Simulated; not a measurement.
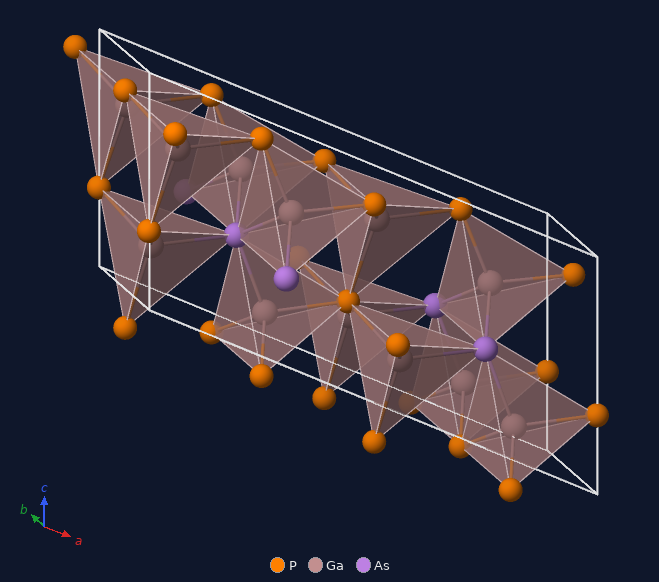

The image is a polyhedral drawing of a crystal, viewed slightly off an axis. The edges of the conventional unit cell are marked. Some neighbours outside the box are added.

Ga4AsP3, space group Cm (No. 8), a = 14.452 Å, b = 3.881 Å, c = 6.717 Å, α = 90.00°, β = 117.68°, γ = 90.00°. It derives from a structure type filled with these elements by a generator (whether the compound takes this form wasn't checked). Earlier steps of the study, as a rule a relaxation of our own, may have changed the cell and positions, so they can lie some per cent off the listed ones. It was the input of a calculation with the program.

This one geometry was computed with an electronic-structure code (DFT, plane waves, PAW) at four levels of theory: r2SCAN, HSE06, PBE0 and PBE. It was relaxed beforehand with r2SCAN.

Which level gives the highest pressure at this volume, and what does that say about its equilibrium volume?

Highest: PBE (2.5 GPa), which points to the largest equilibrium volume. Lowest, with the smallest volume: r2SCAN (0.0 GPa). Levels within 0.5 GPa of each other can't be told apart.

How does the band gap change with the level of theory?

PBE: a gap of 1.14 eV, direct; r2SCAN: a gap of 1.51 eV, direct; HSE06: a gap of 1.93 eV, direct; PBE0: a gap of 2.58 eV, direct.

Collect the results in a table.

| level | cutoff (eV) | k-mesh of the run's cell | gap (eV) | pressure (GPa) |
| --- | --- | --- | --- | --- |
| r2SCAN | 500 | 8×8×4 | 1.51 | 0.0 |
| HSE06 | 420 | 4×4×4 | 1.93 | 0.7 |
| PBE0 | 420 | 4×4×4 | 2.58 | 0.5 |
| PBE | 420 | 8×8×4 | 1.14 | 2.5 |

Gaps are taken on the k-mesh, the band path or extra points of each run.

Wall-clock times with 8 atoms in the input: PBE band structure, 31 s; r2SCAN single point, 48 s; PBE0 single point, 5.9 min; HSE06 single point, 6.1 min. They ran on 4 threads of Arm Neoverse V1. Launch command: `dft run input.yaml --threads 4 --pin off --max-ram 6451MiB --backend cpu --events-out ev --progress --plain --runs-dir out`. The times give a sense of scale, and aren't a controlled comparison. The hosts were shared with other jobs. The program was a development build.
